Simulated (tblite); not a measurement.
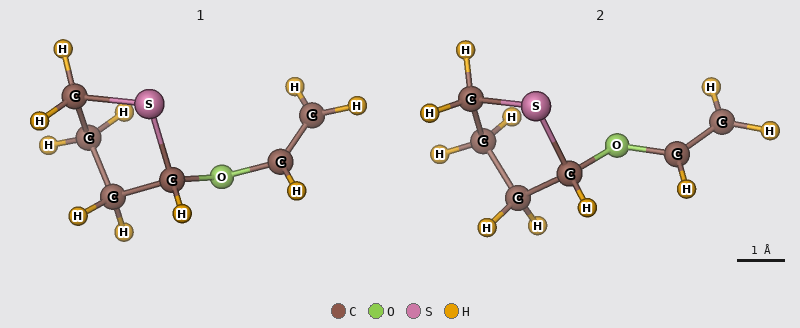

Two geometries of C$_{6}$H$_{10}$OS (charge +1, multiplicity 2), drawn at one scale. One is the start of a relaxation, the other its converged end. Style: ball-and-stick. Shown at a tilt.

Level of theory: GFN2-xTB geometry optimisation, gas phase (tblite 0.8.0). 

Which geometry has the lower energy?

Structure 2 is the relaxed one. The atom that moves furthest after the best rigid fit is the O atom (0.72 Å). Largest moves by element: O 0.72 Å, H 0.66 Å, S 0.40 Å, C 0.26 Å. Near-neighbour distances that change, for instance: C–O 1.390 → 1.339 Å, C–C 1.310 → 1.341 Å, C–S 1.837 → 1.806 Å, C–H 1.120 → 1.091 Å. Bond angles that change, for instance: O–C–S 113.6° → 101.6°, C–C–S 98.6° → 107.7°, H–C–H 115.2° → 108.2°. Groups turn about C–O by about 45°, C–O by about 40°. Over 72 geometry steps the energy falls by 16.4 kcal/mol.

Cost: the GFN2-xTB geometry optimisation behind this (18 atoms in its input) took 0.57 s of wall time on one thread of Arm Neoverse V1, with a peak memory of 0.17 GiB. The host was shared with other jobs, which can slow a run.
